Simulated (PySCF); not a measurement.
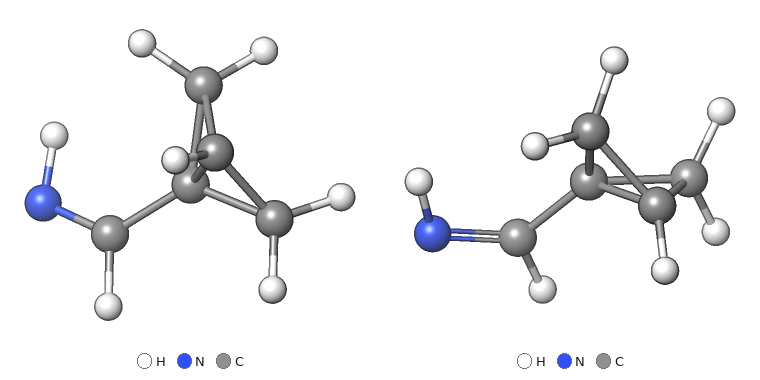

The same structure drawn twice, from different directions.

The computed structure is the end point of a PBE0-D3(BJ)/def2-SVP optimisation. No frequency run is at hand to confirm it as a minimum.

Give the formula.

C5H7N, 13 atoms: 5 carbon, 7 hydrogen and 1 nitrogen.

Name functional groups in it.

Among them: imine.

Write the SMILES.

[H]/N=C\[C@]12C[C@H]1C2

The parts below concern this one geometry. Atoms keep their numbers from picture to picture.

Geometry

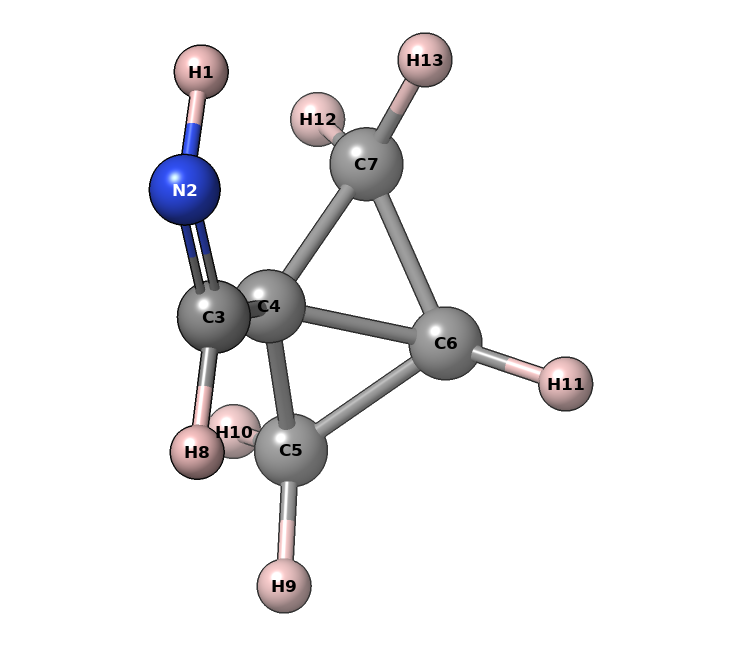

C4 lies behind C3. The molecule seen a little off the C3–C4 bond, C3 in front. Depth is shown by fading: the farther an atom, the more it takes the colour of the background. No frequency run is at hand to confirm it as a minimum.

What is the torsion angle N2–C3–C4–C5? The sign is positive where the front bond must turn clockwise to cover the back bond.

−175°, antiperiplanar (anti).

NMR shielding

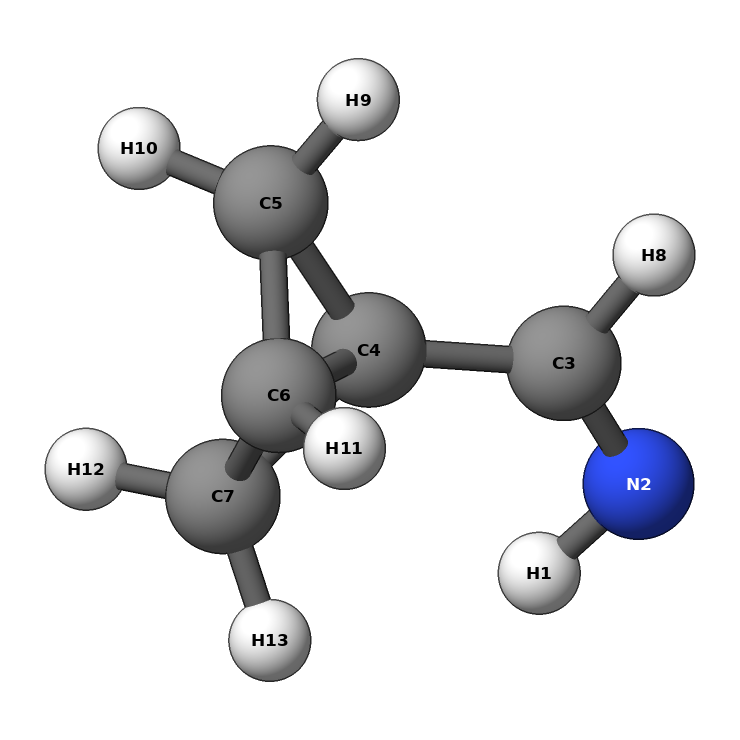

No frequency run is at hand to confirm it as a minimum. Properties computed with GIAO PBE0/pcSseg-1 NMR shielding, non-relativistic, gas phase (PySCF 2.14.0). Principal shieldings σ11 ≤ σ22 ≤ σ33, span Ω = σ33 − σ11, skew κ = 3(σiso − σ22)/Ω.

Give the shielding tensors of the N atoms.

| atom | σ11 | σ22 | σ33 | σiso | Ω | κ |
| --- | --- | --- | --- | --- | --- | --- |
| N2 | −419.8 | −76.9 | 236.1 | −86.8 | 655.9 | −0.05 |

Shieldings and span in ppm.

Electronic properties

No frequency run is at hand to confirm it as a minimum. Level of theory: B3LYP/def2-SVPD, gas phase (PySCF 2.14.0). Excitations: vertical, linear response.

Predict the main results.

- dipole moment: 2.73 D
- HOMO energy (Kohn–Sham orbital): −7.04 eV
- LUMO energy (Kohn–Sham orbital): −0.63 eV
- HOMO–LUMO gap: 6.41 eV
- mean static polarisability: 65.1 bohr³
- lowest vertical singlet excitation: 5.23 eV
- its oscillator strength: 0.004
- brightest of the 10 lowest singlets: 6.04 eV
- its oscillator strength: 0.29

Core levels

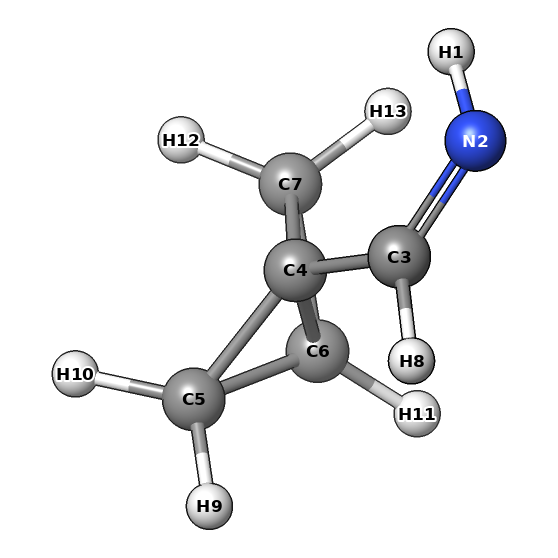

No frequency run is at hand to confirm it as a minimum. Level of theory: delta-SCF UKS SCAN, pcX-2 on the ionised atom, pcseg-1 elsewhere, spin-free X2C (PySCF 2.14.0).

Give the core-electron binding energies (to vacuum) of N2 1s, C3 1s, C4 1s, C5 1s, C6 1s.

```json
{"atom": "N2", "level": "1s", "binding energy (eV)": "404.0"}
{"atom": "C3", "level": "1s", "binding energy (eV)": "291.9"}
{"atom": "C4", "level": "1s", "binding energy (eV)": "291.2"}
{"atom": "C5", "level": "1s", "binding energy (eV)": "291.4"}
{"atom": "C6", "level": "1s", "binding energy (eV)": "291.2"}
```

Cost: 4 timed runs behind this (inputs of 13 atoms) needed 9.5 to 58 s of wall time each, on one thread (processor not recorded). Among them: PBE0/pcSseg-1 NMR shielding, 9.5 s; PBE0-D3(BJ)/def2-SVP geometry optimisation, 53 s; TDDFT B3LYP/def2-SVPD, 58 s. Each time covers all that its run computed.
